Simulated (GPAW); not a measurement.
# Screening of a field by 1T-VO2 monolayer, part 2 of 2

Aim: the dipole that a field along the normal induces in 1T-VO2 monolayer.

GPAW 26.7.0; GPAW, PAW setups; layer in a repeated cell with vacuum, relaxation of atoms and in-plane cell (the session's first sound run).

So far. Step 4 (In a field): The dipole is now -0.0244 e Å, against -2.0e-4 in the run without a field. Step 5 (Field on): The dipole is now -0.0122 e Å, against -2.0e-4 in the run without a field.

## (8) In a field

Level of this step: GPAW, PAW setups; slab in vacuum (GPAW).

run.py

```python
import json
import numpy as np
from ase import Atoms
from gpaw import GPAW, PW
from gpaw.external import ConstantElectricField

slab = Atoms(
    ['O', 'V', 'O'],
    positions=[
        [1.42682, 0.82377, 9.00000],
        [0.00000, -0.00000, 10.02344],
        [-0.00000, 1.64755, 11.04687]],
    cell=[[2.85364, -0.0, 0.0], [-1.42682, 2.47132, 0.0], [0.0, 0.0, 20.0469]],
    pbc=[True, True, False],
    magmoms=[0.0, 1.0, 0.0])

slab.calc = GPAW(mode=PW(500), xc='PBE', kpts={'size': (12, 12, 1), 'gamma': True},
                 occupations={'name': 'fermi-dirac', 'width': 0.05}, nbands='160%',
                 convergence={'density': 1e-05}, maxiter=200,
                 poissonsolver={'dipolelayer': 'xy'},
                 external=ConstantElectricField(0.1, [0, 0, 1]),
                 symmetry={'tolerance': 1e-3}, txt='slab.txt')
result = {}
energy = slab.get_potential_energy()
fermi = slab.calc.get_fermi_level()
v = slab.calc.get_electrostatic_potential().mean((0, 1)) - fermi
n = slab.calc.get_pseudo_density().mean((0, 1))
L = slab.cell[2, 2]
z = np.arange(len(v)) * L / len(v)
low, high = slab.positions[:, 2].min(), slab.positions[:, 2].max()
below, above = np.interp([low - 6.8, high + 6.8], z, v)
slopes = [np.interp(x, z, np.gradient(v, z)) for x in (low - 6.8, high + 6.8)]
eps = np.array([[slab.calc.get_eigenvalues(k, s) for k in range(len(slab.calc.get_ibz_k_points()))]
                for s in range(slab.calc.get_number_of_spins())]) - fermi
top, bottom = eps[eps < 0].max(), eps[eps > 0].min()
dipole = slab.get_dipole_moment()[2]
print(f'energy {energy:.4f} eV, Fermi level {fermi:.4f} eV, dipole {dipole:.5f} e A')
print(f'potential 6.8 A off the faces, from the Fermi level: lower {below:.4f} eV, upper {above:.4f} eV')
print(f'slope of the potential there: lower {slopes[0]:.5f}, upper {slopes[1]:.5f} eV/A')
print(f'nearest levels on the mesh: {top:.4f} and {bottom:.4f} eV')
print('magnetic moment', round(slab.get_magnetic_moment(), 3))
result.update(energy=energy, fermi=fermi, dipole=dipole, below=below, above=above, slopes=slopes, edges=[top, bottom],
              z=z.tolist(), v=v.tolist(), n=n.tolist(), positions=slab.positions.tolist(),
              forces=slab.get_forces(apply_constraint=False).tolist(), moments=slab.get_magnetic_moments().tolist())
json.dump(result, open('result.json', 'w'))
```

Started as:

```
> OMP_NUM_THREADS=1 OPENBLAS_NUM_THREADS=1 python run.py
```

What it wrote:

```text
energy -24.5282 eV, Fermi level -3.8210 eV, dipole 0.01220 e A
potential 6.8 A off the faces, from the Fermi level: lower 6.7834 eV, upper 6.4705 eV
slope of the potential there: lower -0.00098, upper 0.00098 eV/A
nearest levels on the mesh: -0.0055 and 0.0112 eV
magnetic moment 1.0
```

The job ended after 2.2 min (1 thread of INTEL XEON PLATINUM 8581C at 2.10GHz (Emerald Rapids), shared host; peak memory 0.43 GiB).

The dipole is now 0.0122 e Å, against -2.0e-4 in the run without a field.

## (9) In a field

run.py: that of step 8 with these lines changed.

```diff
@@ -20,3 +20,3 @@
                  poissonsolver={'dipolelayer': 'xy'},
-                 external=ConstantElectricField(0.1, [0, 0, 1]),
+                 external=ConstantElectricField(0.2, [0, 0, 1]),
                  symmetry={'tolerance': 1e-3}, txt='slab.txt')
```

What it wrote:

```text
energy -24.5300 eV, Fermi level -3.8216 eV, dipole 0.02439 e A
potential 6.8 A off the faces, from the Fermi level: lower 6.9406 eV, upper 6.3148 eV
slope of the potential there: lower -0.00098, upper 0.00097 eV/A
nearest levels on the mesh: -0.0055 and 0.0112 eV
magnetic moment 1.0
```

Wall time 2.2 min (1 thread); peak memory 0.43 GiB.

Electrostatic potential energy of an electron (without an applied field's), less the Fermi level, planar mean against z:

```csv
z (Å),"electrostatic potential energy of an electron (without an applied field's), less the Fermi level, planar mean (eV)"
0,6.63
2,6.94
4,6.94
6,6.94
8,6.23
10,-19.8
12,5.51
14,6.31
16,6.31
18,6.31
```

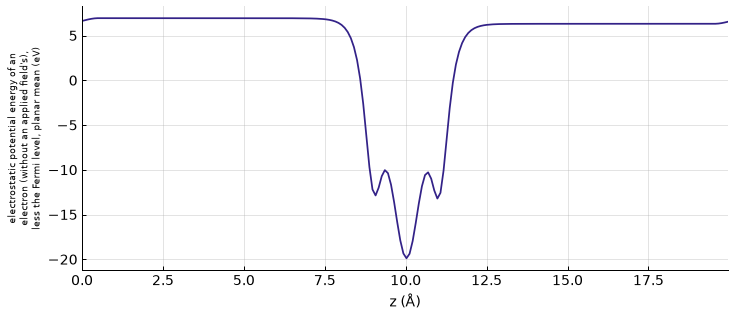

Electrostatic potential energy of an electron (without an applied field's), less the Fermi level, planar mean, plotted against z.

The dipole is now 0.0244 e Å, against -2.0e-4 in the run without a field.

## (10) Field on

run.py: that of step 9 with these lines changed.

```diff
@@ -20,3 +20,3 @@
                  poissonsolver={'dipolelayer': 'xy'},
-                 external=ConstantElectricField(0.2, [0, 0, 1]),
+                 external=ConstantElectricField(0.3, [0, 0, 1]),
                  symmetry={'tolerance': 1e-3}, txt='slab.txt')
```

What it wrote:

```text
energy -24.5331 eV, Fermi level -3.8226 eV, dipole 0.03658 e A
potential 6.8 A off the faces, from the Fermi level: lower 7.0983 eV, upper 6.1596 eV
slope of the potential there: lower -0.00098, upper 0.00097 eV/A
nearest levels on the mesh: -0.0055 and 0.0112 eV
magnetic moment 1.0
```

Wall time 2.3 min (1 thread); peak memory 0.43 GiB.

The dipole is now 0.0366 e Å, against -2.0e-4 in the run without a field.

## (11) The series

The members are put on one axis.

This step: induced dipole against applied field (GPAW 26.7.0).

Dipole along the normal against field:

```
field (V/Å)  dipole along the normal (e·Å)
     -0.200                        -0.0244
     -0.100                        -0.0122
     -0.050                       -0.00609
      0.000                        -2.0e-4
      0.050                        0.00610
      0.100                         0.0122
      0.200                         0.0244
      0.300                         0.0366
```

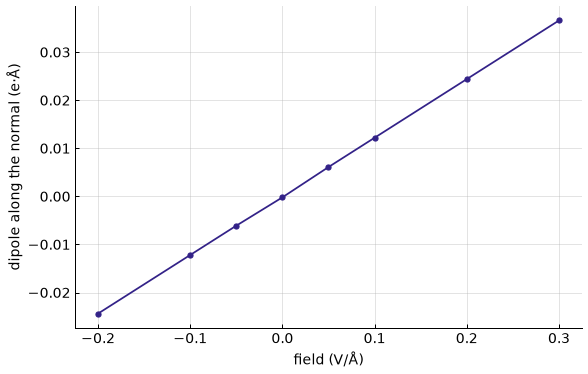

Dipole along the normal against field.

## (12) What came out

```yaml
work_function_upper_and_lower_face: 6.629 and 6.624 eV
dipole_along_the_normal: -2.0e-4 e Å
induced_dipole_per_field: 0.122 e Å per V/Å
out_of_plane_polarisability_per_area_alpha_eps_0_a: 3.13 Å
```

**Reading.** The field induces 0.122 e Å per V/Å, a polarisable thickness α/(ε0 A) of 3.13 Å beside 2.05 Å between the outermost nuclei. A perfect conductor would give the distance between its two image planes; a dielectric of thickness t gives t(1 - 1/ε). The induced dipole is linear in the field over this range. The starting lattice was a guess from atomic radii; the relaxation moved it by -4 %. The small printed dipole stands for a step of 5.2 meV from the lower to the upper face, and the probes find 5.6 meV; values this small are near the numerical noise of both. One magnetic start was tried; another order may lie lower. The layer's cell and atoms come from the relaxation; spin-orbit coupling and temperature are left out.

[Logs are printed without paths, hosts, clocks, repeated set-up lines and the standing remarks that a program may print on its own settings, such as how far it seeks lower states.]

[Hosts, paths, dates, database ids (printed as entryN), source tags and the programs' standing remarks are cut or masked in the printed files.]
